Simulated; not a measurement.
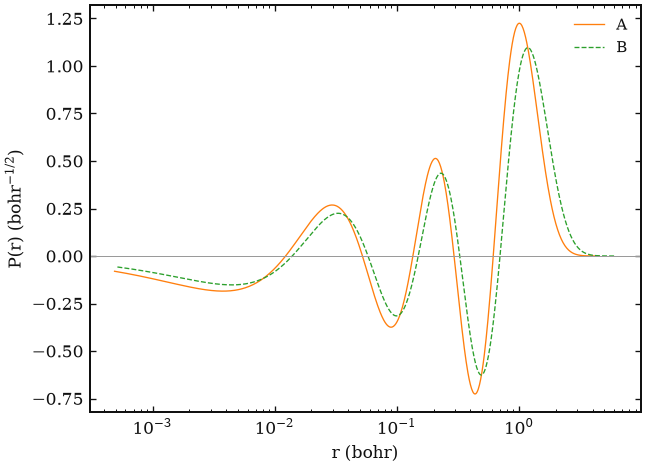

Two nuclei with the same 91 electrons, [Rn] 5f5 (open shells shared over both j by 2j + 1), were computed: Bk⁶⁺; Lr¹²⁺. Theory: Dirac Kohn-Sham, BLYP, spin-unpolarised, spherical densities, point nucleus (computed with the in-house radial solver).

The plot shows P(r) = r R(r) of the 6s orbital in both runs (large components where relativistic).

Assign A and B.

Answer. A is Lr¹²⁺ (⟨r⟩ = 1.04 bohr, eigenvalue −273.8 eV); B is Bk⁶⁺ (⟨r⟩ = 1.26 bohr, eigenvalue −129.7 eV). The larger nuclear charge pulls the orbital in.

Of two timed runs behind this, the shorter needed 0.18 s of wall time and the longer 0.19 s, on one thread (processor not recorded).
